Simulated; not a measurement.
# RbW2: from a guess to a relaxed structure, part 2 of 2

Where does this trial cell of RbW2 go when cell and atoms are let free?

DFT PBE, scalar-relativistic, plane waves, PAW. Earlier steps stand in the parts before.

## (4) Relaxation on the finer mesh

The end of the coarse run is made exact in the group found at a tolerance of 0.06 Å and reduced to its primitive cell.

input.yaml

```yaml
crystal:
  lattice:
    - [3.2092529151, 0.0, 0.0]
    - [-1.6046264575, 2.7792945516, 0.0]
    - [0.0, 0.0, 8.3369902651]
  atoms:
    - { symbol: Rb, position: [0.0, 0.0, 0.5] }
    - { symbol: W, position: [0.3333333333, 0.6666666667, 0.8984997804] }
    - { symbol: W, position: [0.6666666667, 0.3333333333, 0.1015002196] }
basis:
  ecutwfc: 420
kpoints:
  mp_grid: { grid: [18, 18, 6] }
hamiltonian:
  xc: pbe
scf:
  occupations: { method: gaussian, width: 0.1 }
output:
  forces: true
  stress: true
  eigenvalues: true
  write_density: true
  write_potential: true
  elf: true
  volumetric_format: npy
relax:
  adjacent_minimum: "off"
  f_tol: 0.01
  max_steps: 80
  cell: { stress_tol: 0.05 }
```

Started as:

```bash
$ dft run input.yaml --threads 1 --pin off --max-ram 2048MiB --backend cpu --events-out ev --progress --plain --runs-dir out
```

The log of the run (excerpt; [...] marks lines left out):

```text
Warning: RAYON_NUM_THREADS=1 ignored (pool sized by the plan → 1); use --threads N
[...]
Pseudopotentials: kind: paw
Pseudopotential: Rb, paw, valence charge 9, recommended cutoff 420 eV (normal), Rb.paw
Pseudopotential: W, paw, valence charge 14, recommended cutoff 420 eV (normal), W.paw
Functional definition: PBE
[...]
Crystal: 3 atoms, lattice volume = 74.361 Å³
Basis set: ecut = 420 eV, 1467 PW (Γ), exchange–correlation on 48×48×120 points (8 copies of the dense FFT grid, shifted against one another)
Bands: 23, of which v1, the nominal top of the filled ones, is band 19 counted from 1 (18 counted from 0)
Symmetry: 12 space group operations
Space group: P-3m1 (ITA 164), of the structure as read, at distance tolerance 4.2e-5 Å
k-points: 202 of 1944
[...]
SCF iter   1: F=—  HF=-24033.010633 eV  |F-HF|=—  |Δ(HF+E_count)|=         —  Δρ=5.22e-3  dr2=3.03e-2  ethr=1.77e-3  ⟨swp⟩=5.7  Hψ=23126  notcnv=0
[...]
--- Stress (GPa, compression-positive) ---
        0.023018       0.000000      -0.000000
       -0.000000       0.023018      -0.000000
       -0.000000      -0.000000       0.009665
  P = ⅓ Tr σ = 0.0186 GPa (0.186 kbar)
--- Band table (eV; the first three rows and the last of 202) ---
[... band rows left out ...]
[...]
--- Relaxed structure (4 steps of the walk, 4 accepted, 1 SCFs on fresh bases) ---
  F+E_penalty+E_count = -24033.01641952 eV   max|allowed force component| = 2.147e-3 eV/Å   (the final SCF, on the basis selected at the relaxed cell)
  cell:  # Å, volume = 75.4317 Å³
    - [3.2341429685100715, -2.909141939041857e-11, -7.03133558872894e-30]
    - [-1.617071484229842, 2.8008499702150833, -6.783653571385192e-19]
    - [-3.656583538173108e-29, -2.0348780144126003e-18, 8.32731659344902]
  atoms:
    - { symbol: Rb, position: [2.407412430484045e-34, 4.81482486096809e-35, 0.4999999999999999] }
    - { symbol: W, position: [0.33333333333333326, 0.6666666666666665, 0.9001971906165901] }
    - { symbol: W, position: [0.6666666666666665, 0.33333333333333326, 0.09980280938340981] }
```

It took 1.8 min on 1 thread of Intel Xeon Platinum 8259CL at 2.50GHz (Skylake/Cascade Lake), shared host; peak memory 0.62 GiB.

Step by step:

| step | energy from step 1 (eV/cell) | largest force component (eV/Å) | pressure (GPa) | volume (Å³) |
| --- | --- | --- | --- | --- |
| 1 | 0.0000 | 0.2880 | 0.06 | 74.36 |
| 2 | -0.0037 | 0.2484 | 0.35 | 75.79 |
| 3 | -0.0061 | 0.0167 | -0.07 | 75.49 |
| 4 | -0.0061 | 0.0022 | 0.02 | 75.43 |
| 5 | -0.0063 | 0.0021 | 0.02 | 75.43 |

Step 1 is the start. Step 5 repeats the geometry before it on a plane-wave basis chosen anew for that cell, so its energy need not be comparable with the rows above.

|  | before | after | change |
| --- | --- | --- | --- |
| a (Å) | 3.209 | 3.234 | +0.8 % |
| b (Å) | 3.209 | 3.234 | +0.8 % |
| c (Å) | 8.337 | 8.327 | -0.1 % |
| volume (Å³/atom) | 24.79 | 25.14 | +1.4 % |
| shortest distance (Å) | 2.509 | 2.500 | -0.4 % |
| space group (0.01 Å) | P-3m1 | P-3m1 | same |

Forces and stress were held to the start's 12 operations: a distortion of lower symmetry was not tested.

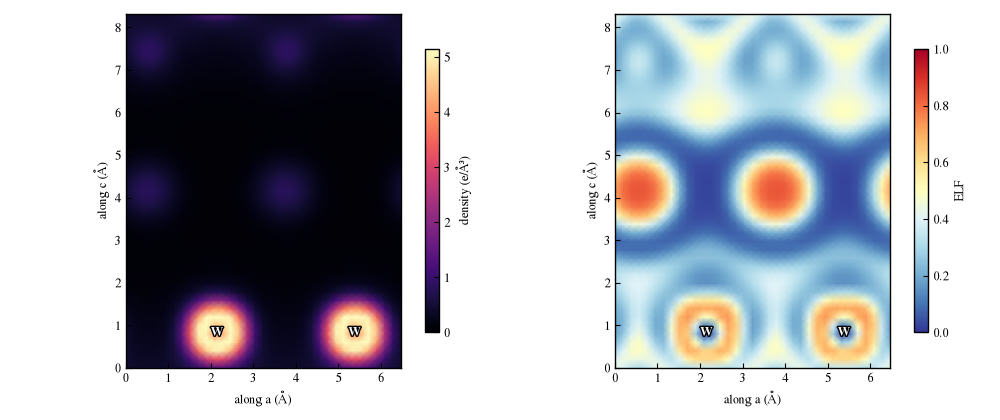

Density (left) and ELF (right) in a lattice plane of the grid's cell (edges 3.23 and 8.33 Å, at 0.333 of the third edge), which holds W. Only atoms in the plane are labelled. Both are smooth fields of the valence electrons: close to the nuclei they are not physical.

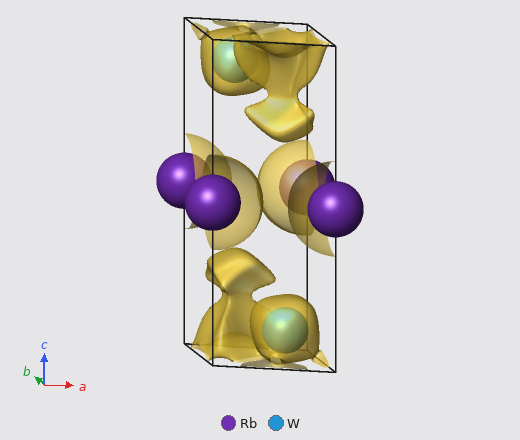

Surface of ELF = 0.40, drawn in one cell.

The highest ELF values outside the cores: 0.51 between the atoms, 1.5 Å from W; 0.46 on the W–W line, 1.3 Å from W.

## (5) Changed: mp_grid.grid [6, 6, 2]

input.yaml

```yaml
crystal:
  lattice:
    - [3.2341429685, 0.0, 0.0]
    - [-1.6170714842, 2.8008499702, 0.0]
    - [0.0, 0.0, 8.3273165934]
  atoms:
    - { symbol: Rb, position: [0.0, 0.0, 0.5] }
    - { symbol: W, position: [0.3333333333, 0.6666666667, 0.9001971906] }
    - { symbol: W, position: [0.6666666667, 0.3333333333, 0.0998028094] }
basis:
  ecutwfc: 420
kpoints:
  mp_grid: { grid: [6, 6, 2] }
hamiltonian:
  xc: pbe
scf:
  occupations: { method: gaussian, width: 0.1 }
output:
  forces: true
  eigenvalues: true
  stress: true
```

Started as:

```bash
$ dft run input.yaml --threads 1 --pin off --max-ram 2048MiB --backend cpu --events-out ev --progress --plain --runs-dir out
```

The log of the run (excerpt; [...] marks lines left out):

```text
Warning: RAYON_NUM_THREADS=1 ignored (pool sized by the plan → 1); use --threads N
[...]
[... 4 set-up lines as earlier in the session ...]
[...]
Crystal: 3 atoms, lattice volume = 75.432 Å³
Basis set: ecut = 420 eV, 1491 PW (Γ), exchange–correlation on 48×48×120 points (8 copies of the dense FFT grid, shifted against one another)
Bands: 23, of which v1, the nominal top of the filled ones, is band 19 counted from 1 (18 counted from 0)
[... 2 set-up lines as earlier in the session ...]
k-points: 14 of 72
[...]
SCF iter   1: F=—  HF=-24033.022001 eV  |F-HF|=—  |Δ(HF+E_count)|=         —  Δρ=4.29e-3  dr2=1.73e-2  ethr=1.77e-3  ⟨swp⟩=5.6  Hψ=1583  notcnv=0
[...]
SCF iter   7: F=-24033.022277 eV  HF=-24033.022277 eV  |F-HF|=3.53e-8  |Δ(HF+E_count)|=   1.44e-7  Δρ=6.79e-6  dr2=8.50e-8  ethr=2.70e-10  ⟨swp⟩=3.8  Hψ=1360  notcnv=0
[...]
SCF converged after 7 iterations
Free energy (F): -24033.022277 eV
[...]
E sigma→0 (E₀):  -24033.014694 eV
Entropy (-TS):   -0.015166 eV (-5.055 meV/atom)
Fermi energy:    12.798330 eV
[...]
--- Forces (eV/Å), atoms counted from 1 ---
  atom   1  Rb    -0.00000000    -0.00000000     0.00000000
  atom   2  W      0.00000000    -0.00000000    -0.26307269
  atom   3  W     -0.00000000     0.00000000     0.26307269
[...]
--- Stress (GPa, compression-positive) ---
       -0.209515       0.000000      -0.000000
        0.000000      -0.209515       0.000000
        0.000000       0.000000       0.688724
  P = ⅓ Tr σ = 0.0899 GPa (0.899 kbar)
--- Band table (eV; the first three rows and the last of 14) ---
[... band rows left out ...]
[...]
```

Run time: 1.8 s. Hardware: 1 thread of Intel Xeon Platinum 8259CL at 2.50GHz (Skylake/Cascade Lake), shared host; peak memory 0.38 GiB.

```
    run     ending  energy change  pressure (GPa)  gap (eV)  force (eV/Å)  cycles     time
 step 4  converged              0             0.0      0.00          0.00       -  1.8 min
variant  converged  -2.0 meV/atom             0.1      0.00          0.26       7    1.8 s
```

Changing the k-point mesh moves the energy by -2.0 meV/atom, and the largest force goes from 0.00 to 0.26 eV/Å. Sampling errors of the energy have no fixed sign.

## (6) Outcome

This closing draws on all 2 parts. Changes of volume or cell count from the first structure of part 1.

```
                              quantity                                                                       value
symmetry at the end (tolerance 0.05 Å)                                                 space group P-3m1 (No. 164)
                     conventional cell  a = 3.234 Å, b = 3.234 Å, c = 8.327 Å, α = 90.00°, β = 90.00°, γ = 120.00°
                                volume                                                               25.14 Å³/atom
              energy over the elements                                                               +1.33 eV/atom
                       gap on the mesh                                                                none (metal)
```

**Reading.** The space group P-3m1 (No. 164) is kept, and the volume per atom shrinks by 37.9 % from the first guess. With a positive formation energy it can't be a ground state. No finished test with a distortion of lower symmetry is shown, so the end may be a saddle point. The runs treat W without spin-orbit coupling.
